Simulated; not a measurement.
A series of calculations on BSiNH$_{8}$O

Part 1: Relaxation

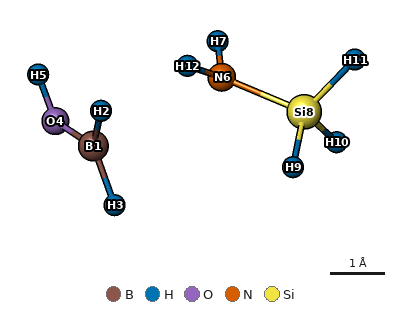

This is the input geometry for a relaxation of BSiNH$_{8}$O. Style: ball-and-stick. Shown at a tilt.

The run was meant to prepare an end point of a later path (reaction) calculation, from a guessed geometry; whether the relaxed structure still is that end point isn't judged here.

Computed with RHF/6-31G*.

Input
```yaml
crystal:
  periodic: [false, false, false]
  atoms:
    - { symbol: B, position_ang: [-0.045531, -0.513079, -0.171334] }
    - { symbol: H, position_ang: [-0.218264, -0.671666, 0.998402] }
    - { symbol: H, position_ang: [1.044604, -0.426543, -0.629579] }
    - { symbol: O, position_ang: [-1.092583, -0.529188, -1.022019] }
    - { symbol: H, position_ang: [-1.930433, -0.64268, -0.597188] }
    - { symbol: "N", position_ang: [-0.156297, 1.946859, 1.05768] }
    - { symbol: H, position_ang: [-1.003818, 2.384928, 0.759105] }
    - { symbol: Si, position_ang: [1.190064, 2.924585, 1.549087] }
    - { symbol: H, position_ang: [2.316548, 2.01616, 1.825349] }
    - { symbol: H, position_ang: [1.529354, 3.856937, 0.459568] }
    - { symbol: H, position_ang: [0.949958, 3.732428, 2.766981] }
    - { symbol: H, position_ang: [-0.360002, 1.099759, 1.593947] }
basis:
  gaussian: { orbitals: "6-31G*" }
hamiltonian:
  xc: hf
relax:
  f_tol: 0.03
  max_steps: 50
output:
  orbitals: {}
```

Run as
```bash
dft run input.yaml --threads 1 --pin off --max-ram 2048MiB --backend cpu --events-out ev --progress --plain --runs-dir out
```

Predict the outcome.

After 27 accepted moves (28 points after the start) the energy has fallen by 18.8 kJ/mol. Largest force component: 1.3 eV/Å at the start, 0.028 eV/Å at the end. The line search rejected the trial step at point 11 of the run, counted from 0. The forces were under the threshold at step 21 (counted from 0), but the run went on from there. The largest moves after the best rigid fit, 0.89 Å, are those of H2 and H10. By element the largest moves are H 0.89 Å, O 0.34 Å, N 0.31 Å, B 0.28 Å, Si 0.12 Å. Among the contacts that change: N6–H12 1.023 → 1.000 Å, B1–O4 1.349 → 1.353 Å. The run took 44 s on 1 thread of Arm Neoverse V2, on a shared host, peak memory 0.14 GiB.

Step by step:

| step | E − E(0), kJ/mol | largest force component, eV/Å | note |
| --- | --- | --- | --- |
| 0 | 0.00 | 1.2940 |  |
| 1 | -10.21 | 0.3533 |  |
| 2 | -12.27 | 0.5736 |  |
| 3 | -13.88 | 0.4202 |  |
| 4 | -14.76 | 0.3081 |  |
| 5 | -14.84 | 0.3742 |  |
| 6 | -16.18 | 0.2772 |  |
| 7 | -16.88 | 0.1001 |  |
| 8 | -17.28 | 0.0999 |  |
| 9 | -17.61 | 0.1738 |  |
| 10 | -17.78 | 0.1291 |  |
| 11 | -17.76 | 0.1724 | rejected |
| 12 | -17.98 | 0.0601 |  |
| 13 | -18.13 | 0.0385 |  |
| 14 | -18.21 | 0.0861 |  |
| 15 | -18.29 | 0.1146 |  |
| 16 | -18.36 | 0.1358 |  |
| 17 | -18.43 | 0.1124 |  |
| 18 | -18.44 | 0.1667 |  |
| 19 | -18.59 | 0.0977 |  |
| 20 | -18.64 | 0.0334 |  |
| 21 | -18.68 | 0.0175 |  |
| 22 | -18.70 | 0.1078 |  |
| 23 | -18.76 | 0.0354 |  |
| 24 | -18.77 | 0.0375 |  |
| 25 | -18.80 | 0.0121 |  |
| 26 | -18.82 | 0.0360 |  |
| 27 | -18.83 | 0.0422 |  |
| 28 | -18.84 | 0.0278 |  |

Final geometry:

```xyz
12

B     0.0170   -0.4045   -0.4255
H     0.3133   -1.1471    0.4626
H     0.8392    0.1931   -1.0419
O    -1.2670   -0.3021   -0.8406
H    -1.8687   -0.8325   -0.3381
N    -0.2354    1.8709    1.3439
H    -0.8702    2.1466    0.6219
Si    1.1870    2.8277    1.6121
H     2.0734    2.0833    2.5276
H     1.8451    3.0446    0.3110
H     0.9357    4.1567    2.2192
H    -0.7460    1.5418    2.1379
```

After the run, drawn alike:

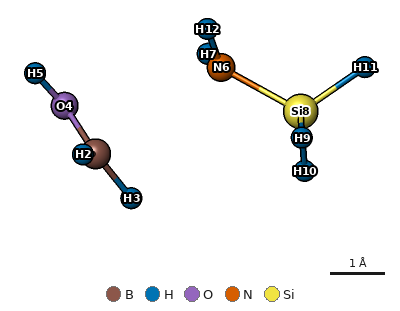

Limits of the set-up: Hartree-Fock leaves out electron correlation.

Part 2: Relaxation

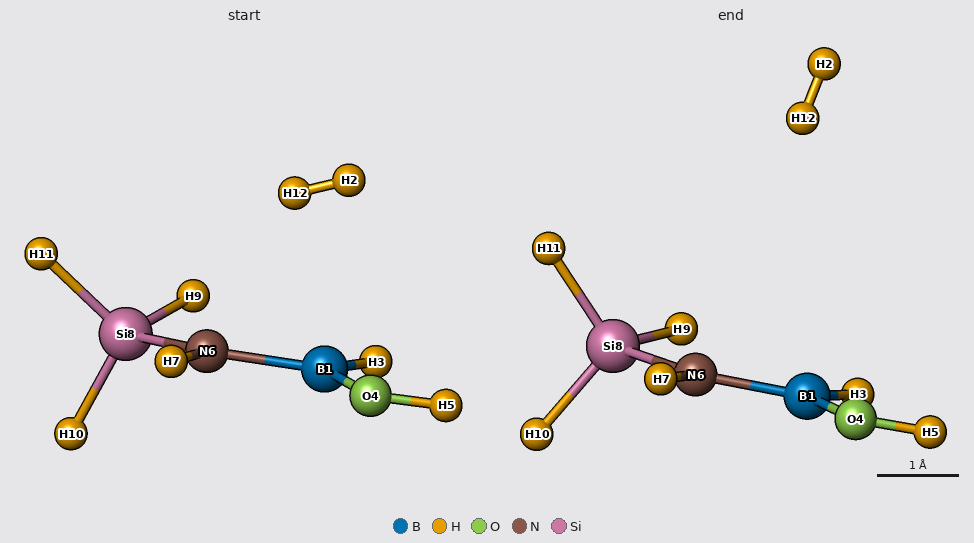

The structure of BSiNH8O before (left) and after (right) a relaxation, at one scale.

Style: ball-and-stick. Shown at a tilt.

The run was meant to prepare an end point of a later path (reaction) calculation, from a guessed geometry; whether the relaxed structure still is that end point isn't judged here.

Level of theory: RHF/6-31G*. (no spin polarisation; force threshold 0.03 eV/Å; at most 50 steps)

What changed between the two?

The atom that moves furthest after the best rigid fit is H2 (1.49 Å). By element the largest moves are H 1.49 Å, B 0.36 Å, O 0.31 Å, N 0.31 Å, Si 0.16 Å. Near-neighbour distances that change, for instance: B1–N6 1.481 → 1.415 Å, H2–H12 0.701 → 0.730 Å, B1–O4 1.354 → 1.361 Å, N6–Si8 1.732 → 1.736 Å. After 21 accepted moves (22 points after the start) the energy has fallen by 9.67 kcal/mol. The largest force component goes from 2 to 0.016 eV/Å. The line search rejected the trial step at point 11 of the run, counted from 0. The forces were under the threshold at step 15 (counted from 0), but the run went on from there. The run took 35 s on 1 thread of Arm Neoverse V2, on a shared host, peak memory 0.14 GiB.

Limits of the set-up: the start holds two separate molecules, 2.2 Å apart at their closest, whose relative position is a soft coordinate and is computed without a dispersion correction; Hartree-Fock leaves out electron correlation.

Part 3: Path

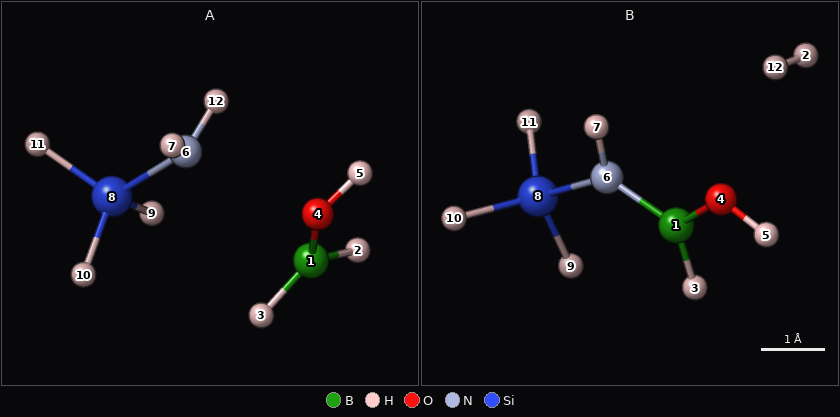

The two relaxed end points of a path for BSiNH8O, made up at the start of BH₃O and SiNH$_{5}$. Style: ball-and-stick. Shown from a free direction.

These are results of RHF/6-31G* in the program, not measurements.

Settings: 7 movable images; climbing image; force threshold 0.05 eV/Å; iteration limit 60.

Start:
```xyz
12

B    -0.0091   -0.4038   -0.4224
H     0.2718   -1.1495    0.4681
H     0.8251    0.1780   -1.0378
O    -1.2900   -0.2798   -0.8412
H    -1.9023   -0.7985   -0.3393
N    -0.2264    1.8796    1.3414
H    -0.8543    2.1647    0.6171
Si    1.2117    2.8119    1.6115
H     2.0826    2.0541    2.5310
H     1.8771    3.0144    0.3117
H     0.9822    4.1464    2.2151
H    -0.7448    1.5612    2.1347
```

End:
```xyz
12

B    -0.0007    0.7025   -0.3977
H    -0.9717   -0.9119    3.3895
H     1.0247    0.1109   -0.5596
O    -1.1689    0.2221   -0.9057
H    -1.0683   -0.5937   -1.3718
N    -0.0225    1.9170    0.3282
H    -0.9314    2.3342    0.3978
Si    1.3032    2.7718    1.0542
H     2.4942    1.9079    1.0004
H     1.5951    4.0400    0.3533
H     0.9946    3.1086    2.4589
H    -1.0246   -0.4308    2.8424
```

Predict the minimum-energy path and its barrier.

The energy climbs by 2.05 eV to image 5 and then falls by 2.89 eV, so the end point sits at −0.84 eV. Breaking: B1–H2 (1.20 → 1.43 at the top → 4.23 Å), N6–H12 (1.00 → 1.30 at the top → 3.58 Å). Forming: B1–N6 (2.89 → 1.59 at the top → 1.42 Å), H2–H12 (3.34 → 1.03 at the top → 0.73 Å). The band is converged. At the top, the vibrational analysis gives one imaginary mode (2026i cm⁻¹), as a transition state must have.

Energies of the converged images:

```tsv
image	path (Å)	E (eV)
0	0.00	0.000
1	0.93	0.005
2	1.86	0.019
3	2.79	0.071
4	3.72	0.205
5	4.65	2.048
6	6.00	-0.648
7	7.35	-0.829
8	8.70	-0.841
```

The geometry at the top of the path:

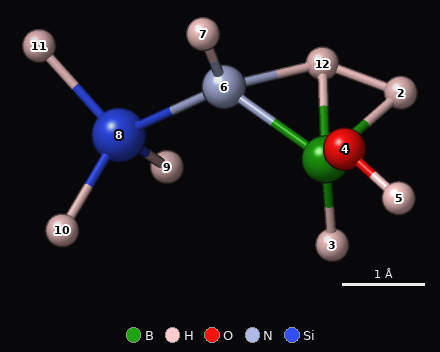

Limits of the set-up: the start holds two separate molecules, 2.9 Å apart at their closest, whose relative position is a soft coordinate and is computed without a dispersion correction; Hartree-Fock leaves out electron correlation.

Cost: 3.5 min on 1 thread of Arm Neoverse V2, with other jobs on the host, peak memory 0.15 GiB.
